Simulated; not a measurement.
## SrBe2In2 (built on the sites of a database entry of SrMg2Bi2): phonon inputs changed

Aim: a phonon run on SrBe2In2 (built on the sites of a database entry of SrMg2Bi2) at the usual settings, then tests of other inputs against it.

Method: DFT r2SCAN, scalar-relativistic, plane waves, PAW.

The structure was built from a prototype and need not be the compound's stable phase.

## 1. The starting structure

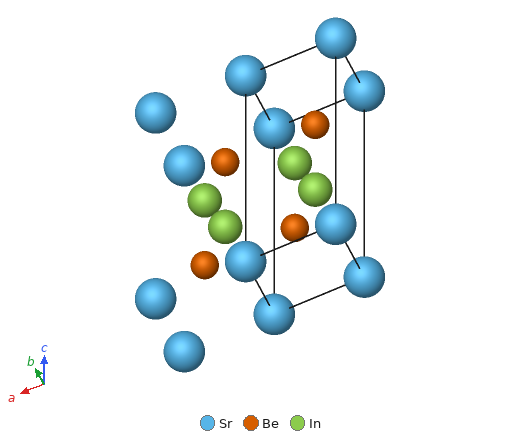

Start, viewed from a free direction; strontium blue, beryllium orange, indium green. 2×1×1 cells are drawn. Some periodic images of atoms are drawn too.

## 2. Modes at Γ

The cell comes from relaxations at this level that are not shown. The zone centre comes first: it holds the modes that light can see, as far as symmetry allows. No field response is asked, since the mesh shows no gap.

File input.yaml:

```yaml
crystal:
  lattice:
    - [4.3497608864, -2.7929e-06, 0.0]
    - [-2.1748780245, 3.7670048245, 0.0]
    - [0.0, 0.0, 7.2611901552]
  atoms:
    - { symbol: Sr, position: [0.0, 0.0, 0.0] }
    - { symbol: Be, position: [0.6666666667, 0.3333333333, 0.3035612615] }
    - { symbol: Be, position: [0.3333333333, 0.6666666667, 0.6964387385] }
    - { symbol: In, position: [0.6666666667, 0.3333333333, 0.6520358918] }
    - { symbol: In, position: [0.3333333333, 0.6666666667, 0.3479641082] }
kpoints:
  mp_grid: { grid: [9, 9, 6] }
hamiltonian:
  xc: r2scan
scf:
  occupations: { method: methfessel_paxton, width: 0.2 }
output:
  eigenvalues: true
phonons:
  method: dfpt
```

Started as:

```bash
> dft run input.yaml --threads 8 --pin off --max-ram 14336MiB --backend cpu --events-out ev --progress --plain --runs-dir out
```

Numbers of over 12 decimals in the logs are rounded to 6 here.

Log:

```text
Engine: dft, aarch64-unknown-linux-gnu
Pseudopotentials: kind: paw
Pseudopotential: Sr, paw, valence charge 10, recommended cutoff 500 eV (meta_gga), Sr.paw
Pseudopotential: Be, paw, valence charge 2, recommended cutoff 500 eV (meta_gga), Be.paw
Pseudopotential: In, paw, valence charge 13, recommended cutoff 500 eV (meta_gga), In.paw
Functional definition: r2SCAN
  parameter k0 = 0.174
  parameter k1 = 0.065
  parameter a1 = 4.9479
  exchange = r2scan_x(k0 = k0, k1 = k1, a1 = a1)
  correlation = r2scan_c
Crystal: 5 atoms, lattice volume = 118.979 Å³
Basis set: ecut = 500 eV, 2997 PW (Γ), exchange–correlation on 160×160×270 points (125 copies of the dense FFT grid, shifted against one another)
Bands: 25, of which v1, the nominal top of the filled ones, is band 20 counted from 1 (19 counted from 0)
Symmetry: 12 space group operations
k-points: 140 of 486 (irreducible under 2 space group operations, time reversal used)
Non-local potential: Sr, projectors of the file, l = 0: 3, l = 1: 2, l = 2: 2
Non-local potential: Be, projectors of the file, l = 0: 2, l = 1: 2, l = 2: 1
Non-local potential: In, projectors of the file, l = 0: 2, l = 1: 2, l = 2: 2, l = 3: 2
PAW form: soft (Blöchl's): semilocal exchange-correlation on the pseudo side does not see the compensation charge
PAW frozen core: Sr, regenerated for the run's functional (the file was generated under x = pbe(κ = 0.804, μ = 0.219515), c = pbe(β = 0.066725))
PAW frozen core: Be, regenerated for the run's functional (the file was generated under x = pbe(κ = 0.804, μ = 0.219515), c = pbe(β = 0.066725))
PAW frozen core: In, regenerated for the run's functional (the file was generated under x = pbe(κ = 0.804, μ = 0.219515), c = pbe(β = 0.066725))
PAW one-centre angular grid: Sr, 302 points (default); XC on 160 Gauss nodes
PAW one-centre angular grid: Be, 302 points (default); XC on 255 of its mesh's 2635 points in the sphere
PAW one-centre angular grid: In, 590 points (default); XC on 289 of its mesh's 2783 points in the sphere
Initial density: superposition of atomic densities (neutral atoms: chi_scale 0, normalization atom), corrected by the library's trained network
Initial wavefunctions: pseudopotential atomic-orbital guess
Functional: x = r2scan, c = r2scan; τ floored in thin density (d = 2e-4 eV/Å³)
SCF iter   1: F=—  HF=-14964.734113 eV  |F-HF|=—  |Δ(HF+E_count)|=         —  Δρ=6.14e-3  dr2=9.45e-2  dr2_τ=4.05e-2  ethr=1.77e-3  ⟨swp⟩=9.2  Hψ=21712  notcnv=0
preconditioner: auto → Kerker (q_TF=auto, 2.275 Å⁻¹)  [metal: Δε(μ)=0.041 eV  Ē_g=14.274 eV  σ=0.200 eV  W_gap=0.17  n_scr=22 (ndim 8)  ℏωp=21.0 eV  f_vac=0.002  D(μ)=1.64/eV (n_scr^D=2)]
SCF iter   2: F=—  HF=-14964.778626 eV  |F-HF|=—  |Δ(HF+E_count)|=   4.45e-2  S|Δr|=    0.00e0  Δρ=3.03e-3  dr2=4.00e-2  dr2_τ=2.69e-4  ethr=2.36e-4  ⟨swp⟩=2.2  Hψ=6341  notcnv=0  defer=31
SCF iter   3: F=—  HF=-14964.774400 eV  |F-HF|=—  |Δ(HF+E_count)|=   4.23e-3  S|Δr|=    0.00e0  Δρ=1.02e-3  dr2=8.42e-3  dr2_τ=7.64e-5  ethr=9.99e-5  ⟨swp⟩=2.0  Hψ=3852  notcnv=0  defer=31
SCF iter   4: F=—  HF=-14964.773341 eV  |F-HF|=—  |Δ(HF+E_count)|=   1.06e-3  S|Δr|=    0.00e0  Δρ=3.37e-4  dr2=3.50e-4  dr2_τ=9.36e-6  ethr=2.11e-5  ⟨swp⟩=2.0  Hψ=3947  notcnv=0  defer=31
SCF iter   5: F=—  HF=-14964.773366 eV  |F-HF|=—  |Δ(HF+E_count)|=   2.49e-5  S|Δr|=    0.00e0  Δρ=1.07e-4  dr2=2.92e-5  dr2_τ=7.96e-7  ethr=8.74e-7  ⟨swp⟩=2.5  Hψ=5240  notcnv=0  defer=31
SCF iter   6: F=—  HF=-14964.773369 eV  |F-HF|=—  |Δ(HF+E_count)|=   3.28e-6  S|Δr|=    0.00e0  Δρ=3.91e-5  dr2=3.32e-6  dr2_τ=3.22e-7  ethr=7.29e-8  ⟨swp⟩=3.0  Hψ=6082  notcnv=0  defer=31
SCF iter   7: F=—  HF=-14964.773370 eV  |F-HF|=—  |Δ(HF+E_count)|=   3.86e-7  S|Δr|=    0.00e0  Δρ=1.34e-5  dr2=4.01e-7  dr2_τ=2.15e-8  ethr=8.31e-9  ⟨swp⟩=2.0  Hψ=5459  notcnv=0  defer=42
SCF iter   8: F=—  HF=-14964.773370 eV  |F-HF|=—  |Δ(HF+E_count)|=   9.66e-9  S|Δr|=    0.00e0  Δρ=2.86e-6  dr2=1.45e-8  dr2_τ=1.34e-9  ethr=1.00e-9  ⟨swp⟩=3.0  Hψ=6701  notcnv=0  defer=42
SCF iter   9: F=—  HF=-14964.773370 eV  |F-HF|=—  |Δ(HF+E_count)|=   5.57e-9  S|Δr|=    0.00e0  Δρ=8.11e-7  dr2=9.79e-10  dr2_τ=1.77e-11  ethr=3.63e-11  ⟨swp⟩=2.0  Hψ=4296  notcnv=0  defer=42
SCF iter  10: F=—  HF=-14964.773370 eV  |F-HF|=—  |Δ(HF+E_count)|=  2.62e-10  S|Δr|=    0.00e0  Δρ=2.60e-7  dr2=6.06e-11  dr2_τ=2.02e-12  ethr=2.45e-12  ⟨swp⟩=2.0  Hψ=5701  notcnv=0  defer=42
SCF iter  11: F=-14964.773370 eV  HF=-14964.773370 eV  |F-HF|=7.28e-12  |Δ(HF+E_count)|=  1.64e-11  S|Δr|=    0.00e0  Δρ=5.47e-8  dr2=4.17e-12  dr2_τ=2.88e-13  ethr=1.00e-12  ⟨swp⟩=9.2  Hψ=19264  notcnv=0
SCF 1 converged in 11 iterations: F = -14964.773370 eV  dr2 = 4.17e-12
  greatest PAW one-centre occupation: 0.988 electrons in one spin orbital (limit 2), on the Sr atom at site 0 (counted from 0), in its partial waves of l = 0
DFPT response loops at Γ: preconditioner auto → Kerker (q_TF=auto, 2.275 Å⁻¹) (partly filled bands, converged f_vac=0.000); β = 1.00, the filter's whole step (`scf.mixing.beta` (0.50) is not read by the response loops under this deck's `scf.mixing.preconditioner`; to damp them name `kerker` or `kerker_dos`, under which they read `scf.mixing.beta`, and type it under 1.00, their step now; both keys bind the ground state too); Broyden in place of MSR1
SCF converged after 11 iterations
Stability not checked: this state was not tested for a lower state beside it, because cold or Methfessel-Paxton smearing, or corrected tetrahedra, fill the levels in a way that the test cannot read (fill_not_monotonic; see scf.lower_state_search)
Free energy (F): -14964.773370 eV
Harris-Foulkes:  -14964.773370 eV  (|F-HF|=7.28e-12)
Internal energy: -14964.778324 eV  (E = F + TS)
E sigma→0 (E₀):  -14964.774608 eV
Entropy (-TS):   0.004955 eV (0.991 meV/atom)
Fermi energy:    7.390671 eV
Step filling:    the computed levels leave a gap of 0.0032 eV = 0.0 smearing widths at the electron count; against every level under it full and every level over it empty, smearing changes F+E_penalty+E_count by +0.676 meV and its σ→0 estimate by -0.563 meV
--- Per-component energies (eV) ---
  E_band       = -222.635025
  E_kinetic    = 765.082211
  E_local      = -3367.292864  (includes V_loc(G=0)·N_el)
  E_nonlocal   = 942.978661
  E_hartree    = 1253.964816
  E_xc         = -600.756723
  E_vxc        = -432.519038  (∫ρ·V_xc dr)
  E_paw        = -11202.989565  (= ΣΔE_a)
  E_vpaw       = -665.075023  (= ΣTr[D̂ρ^β])
  E_aug_tail   = 0.000015  (compensation charges beyond the density's cutoff)
  E_vtau       = 26.261471  (kinetic-family band-sum trace: ∫τ·v_τ [+ j·A + Jᵃ·Aᵃ] dr)
  E_ewald      = -2757.525876
  E_core_change = 1.761001  (= ΣΔE_core)
  E_smearing   = 0.004955  (= −TS)
  E_closure    = 0.000000  (closes the sum)
  Σ components = -14964.773370   (vs F -14964.773370, Δ=0.00e0)
--- Band table (eV; the first three rows and the last of 140) ---
  k-point 0: bands = [... 16 lower, 3.9835, 7.7613, 7.7613, 9.7147, 10.0402, 10.1044, 10.1044, 10.9987, ... 1 higher]
  k-point 1: bands = [... 16 lower, 4.4124, 7.8269, 7.8269, 9.3833, 9.7238, 9.7796, 9.7796, 10.8593, ... 1 higher]
  k-point 2: bands = [... 16 lower, 5.2950, 7.9975, 7.9975, 8.2846, 9.2864, 9.2864, 9.7429, 10.6308, ... 1 higher]
  k-point 139: bands = [... 16 lower, 3.6598, 5.3364, 5.6030, 6.7439, 7.1982, 8.7886, 9.6559, 10.4829, ... 1 higher]
--- Phonons (Γ-DFPT): 6 representative perturbations + reference, on 140 of 486 k-points (Σ response iterations 50) ---
  k mesh reduced under 2 symmetry operations, with k and −k counted as one. Each operation leaves every solved perturbation unchanged. A smaller set is not considered because the functional reads the kinetic-energy density
  ASR residual: 2.364e-4 → 0.000e0 eV/Å²; symmetrization residual: 6.899e-5 eV/Å²
  ASR residual per site (eV/Å²): 1.65e-4 2.36e-4 2.36e-4 5.88e-5 5.88e-5
  Γ frequencies (cm⁻¹): 0.00 0.00 0.00 61.44 61.44 94.83 94.83 95.23 117.12 334.12 356.83 356.83 363.37 363.37 387.49
  non-analytic LO–TO correction: not included (Born effective charges unavailable; polar crystals: no LO–TO splitting at Γ)
```

Wall time 2.7 min (8 threads of Arm Neoverse V2, shared host); peak memory 3.4 GiB; 21 min of CPU time.

This step gave:

```
volume per atom                                         : 23.80 Å³
gap on the k-mesh                                       : 0 eV
sum-rule residual before enforcement                    : 2.36e-4 eV/Å²
point group                                             : -3m
highest optical mode at the zone centre (no LO-TO term) : 387.5 cm⁻¹
lowest optical zone-centre mode                         : 61.44 cm⁻¹
```

Patterns of degenerate modes are one choice out of their space. Modes at Γ, with each element's share of the kinetic energy:

| mode | frequency (cm⁻¹) | symmetry | Sr % | Be % | In % |
| --- | --- | --- | --- | --- | --- |
| 1 | 0.0 | acoustic | 26 | 5 | 68 |
| 2 | 0.0 | acoustic | 26 | 5 | 68 |
| 3 | 0.0 | acoustic | 26 | 5 | 68 |
| 4 | 61.4 | Eg | 0 | 6 | 94 |
| 5 | 61.4 | Eg | 0 | 6 | 94 |
| 6 | 94.8 | Eu | 73 | 0 | 26 |
| 7 | 94.8 | Eu | 73 | 0 | 26 |
| 8 | 95.2 | A1g | 0 | 4 | 96 |
| 9 | 117.1 | A2u | 73 | 0 | 27 |
| 10 | 334.1 | A2u | 1 | 95 | 4 |
| 11 | 356.8 | Eu | 0 | 94 | 5 |
| 12 | 356.8 | Eu | 0 | 94 | 5 |
| 13 | 363.4 | Eg | 0 | 94 | 6 |
| 14 | 363.4 | Eg | 0 | 94 | 6 |
| 15 | 387.5 | A1g | 0 | 96 | 4 |

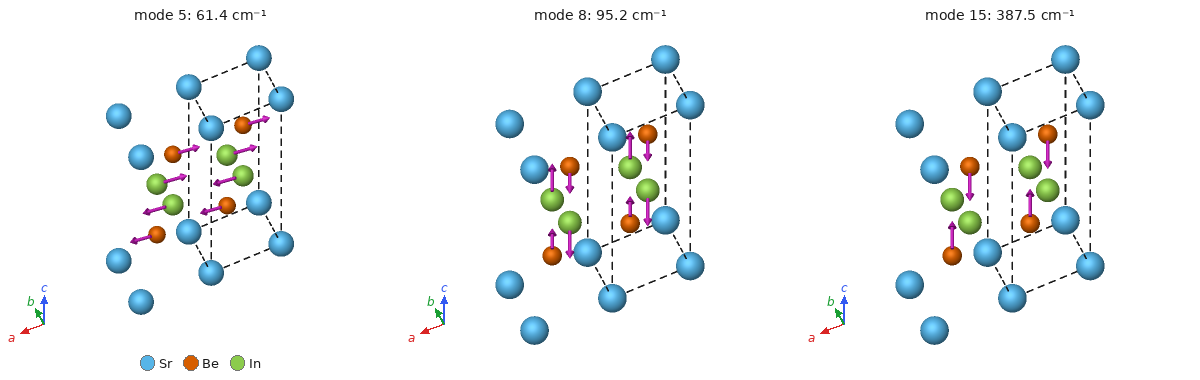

Displacement patterns of modes 5, 8 and 15 at Γ; arrows are exaggerated. 2×1×1 cells are drawn. Some periodic images of atoms are drawn too.

Before it was imposed, the acoustic sum rule was missed by 2.4e-4 eV/Å². Small misses are needed for a sound result but don't prove that mesh and cutoff are converged. The lowest optical mode is real, 61.4 cm⁻¹.

## 3. The dispersion

The mesh has a single point along some directions, so zone-edge points there are not solved. Linear response on a 2×2×1 q mesh gives force constants as far as a supercell of that size would.

input.yaml, the sections that differ from step 2:

```yaml
kpoints:
  mp_grid: { grid: [10, 10, 6] }
phonons:
  method: dfpt
  qmesh: [2, 2, 1]
  temperatures: { t_max: 1000, t_step: 50 }
  qpath:
    path:
      - [[0.0, 0.0, 0.0], [0.5, 0.0, 0.0], [0.33333333, 0.33333333, 0.0], [0.0, 0.0, 0.0], [0.0, 0.0, 0.5], [0.5, 0.0, 0.5], [0.33333333, 0.33333333, 0.5], [0.0, 0.0, 0.5]]
      - [[0.5, 0.0, 0.5], [0.5, 0.0, 0.0]]
      - [[0.33333333, 0.33333333, 0.5], [0.33333333, 0.33333333, 0.0]]
    npoints: 10
# crystal, hamiltonian, scf, output: as in step 2
```

Log:

```text
[...]
Crystal: 5 atoms, lattice volume = 118.979 Å³
Basis set: ecut = 500 eV, 2997 PW (Γ), exchange–correlation on 160×160×270 points (125 copies of the dense FFT grid, shifted against one another)
Bands: 25, of which v1, the nominal top of the filled ones, is band 20 counted from 1 (19 counted from 0)
Symmetry: 12 space group operations
k-points: 172 of 600 (irreducible under 2 space group operations, time reversal used)
[...]
SCF iter   1: F=—  HF=-14964.735427 eV  |F-HF|=—  |Δ(HF+E_count)|=         —  Δρ=6.26e-3  dr2=1.17e-1  dr2_τ=4.07e-2  ethr=1.77e-3  ⟨swp⟩=9.3  Hψ=26778  notcnv=0
[...]
SCF iter  11: F=-14964.771441 eV  HF=-14964.771441 eV  |F-HF|=1.09e-11  |Δ(HF+E_count)|=  3.64e-12  S|Δr|=    0.00e0  Δρ=5.73e-8  dr2=4.06e-12  dr2_τ=3.59e-13  ethr=1.00e-12  ⟨swp⟩=9.5  Hψ=23909  notcnv=0
SCF 1 converged in 11 iterations: F = -14964.771441 eV  dr2 = 4.06e-12
[...]
phonons: the bands overlap, so this run is a metal and interpolates without the dipole-dipole term. If the crystal is really an insulator or semiconductor, its LO-TO splitting is missing
[...]
NSCF: frozen V_eff on 72 k-points
WARN: eigensolver did not converge in 3 slots of this pass, the one above among them; of largest residual over every band (k=13): 1 band(s) unlocked (lowest unlocked band 24, counted from 0; max residual 7.58e-5 eV among the unlocked bands, 7.58e-5 eV over every band); of lowest unlocked band (k=13): band 24
[...]
SCF converged after 11 iterations
[...]
Free energy (F): -14964.771441 eV
[...]
Internal energy: -14964.775018 eV  (E = F + TS)
E sigma→0 (E₀):  -14964.772335 eV
Entropy (-TS):   0.003578 eV (0.716 meV/atom)
Fermi energy:    7.312070 eV
[...]
--- Band table (eV; the first three rows and the last of 172) ---
  k-point 0: bands = [... 16 lower, 3.9796, 7.7681, 7.7681, 9.7286, 10.0336, 10.1139, 10.1139, 10.9923, ... 1 higher]
  k-point 1: bands = [... 16 lower, 4.4101, 7.8343, 7.8343, 9.3780, 9.7379, 9.7842, 9.7842, 10.8561, ... 1 higher]
  k-point 2: bands = [... 16 lower, 5.2948, 8.0069, 8.0069, 8.2792, 9.2862, 9.2862, 9.7572, 10.6294, ... 1 higher]
  k-point 171: bands = [... 16 lower, 3.7422, 4.9806, 5.3677, 6.2935, 7.2433, 7.8200, 10.6069, 11.3586, ... 1 higher]
[...]
ASR residual: 2.281e-4 → 0.000e0 eV/Å²; symmetrization residual: 6.912e-5 eV/Å²
  ASR residual per site (eV/Å²): 2.28e-4 1.73e-4 1.73e-4 4.46e-5 4.46e-5
[...]
--- Phonons (arbitrary-q DFPT): 2 irreducible q on the 2×2×1 mesh ---
  q = [0.0000, 0.0000, 0.0000] (star 1, of the zone-centre solve; hermiticity 1.72e-5, symmetrization 1.45e-5): -0.00 -0.00 0.00 61.10 61.10 93.91 93.91 95.35 115.83 335.62 347.92 347.92 359.92 359.92 373.99
  q = [0.0000, -0.5000, 0.0000] (star 3, 9 solved perturbations in 2340 linear systems a pass and spin channel, the states on 304 of 600 k-point pairs; hermiticity 5.60e-6, symmetrization 7.38e-10): 60.66 65.23 68.09 72.18 89.15 89.96 97.03 111.66 120.14 350.88 357.68 380.69 386.05 388.28 390.92
  sum rule: each row above includes the acoustic sum rule's correction from the zone centre's row sums; it moved no ω² by more than (2.28 cm⁻¹)²
  mesh force constants: q→R imaginary residual 1.56e-17; ASR residual 2.281e-4 → 0.000e0 eV/Å²; symmetrization residual 1.776e-15 eV/Å²
  interpolated dispersion: 93 rows × 15 modes
  density of states and harmonic sums: on the 16×16×9 q-mesh, interpolated from the force constants of a 2×2×1 supercell (no non-analytic term)
  largest difference from the sums on the solved wave vectors: F 1.98e-1 eV, S 2.61e-4 and C_V 6.34e-5 eV/K
  zero-point energy: 0.183166 eV/cell   skipped modes (ω ≤ 0): 7, of them read as no rigid motion or as one in doubt: 4 (1.302e-2 modes/cell left out, lowest -10.22 cm⁻¹)   left out of the sums: 9.55e-4 of the cell's modes: C_V's classical limit lies that fraction below 3 k_B per atom; for a crystal, a wire or a layer, F and S can be off by more, and a phonons.interpolated_qmesh denser along its periods is the remedy for the sampling
```

The job ended after 11 min (8 threads; peak memory 4.4 GiB; 83 min of CPU time).

This step gave:

| Property | Result |
| --- | --- |
| sum-rule residual before enforcement | 2.28e-4 eV/Å² |
| highest optical mode at the zone centre (no LO-TO term) | 374.0 cm⁻¹ |
| lowest optical zone-centre mode | 61.1 cm⁻¹ |
| lowest mode on the q mesh (acoustic modes at Γ apart) | 60.66 cm⁻¹ |
| highest frequency at a solved wavevector (no LO-TO term at Γ) | 390.9 cm⁻¹ |

Frequencies (cm⁻¹) solved at each irreducible wavevector; negative means imaginary. Frequencies by wavevector, by row:

| q in reciprocal lattice units | star | mode 1 | mode 2 | mode 3 | mode 4 | mode 13 | mode 14 | mode 15 |
| --- | --- | --- | --- | --- | --- | --- | --- | --- |
| 0 0 0 | 1 | 0 | 0 | 0 | 61.1 | 359.9 | 359.9 | 374 |
| 0 -0.5 0 | 3 | 60.7 | 65.2 | 68.1 | 72.2 | 386.1 | 388.3 | 390.9 |

Symmetry leaves 2 wavevectors to solve. The lowest mode among them, the acoustic zeros apart, lies at q = (0, -0.5, 0) and is real, 60.7 cm⁻¹.

(Part 1 of 2 ends here.)

[Logs are printed without paths, hosts, clocks, repeated set-up lines and the standing remarks that a program may print on its own settings, such as how far it seeks lower states.]

[Hosts, paths, dates, database ids (printed as entryN), source tags and the programs' standing remarks are cut or masked in the printed files.]
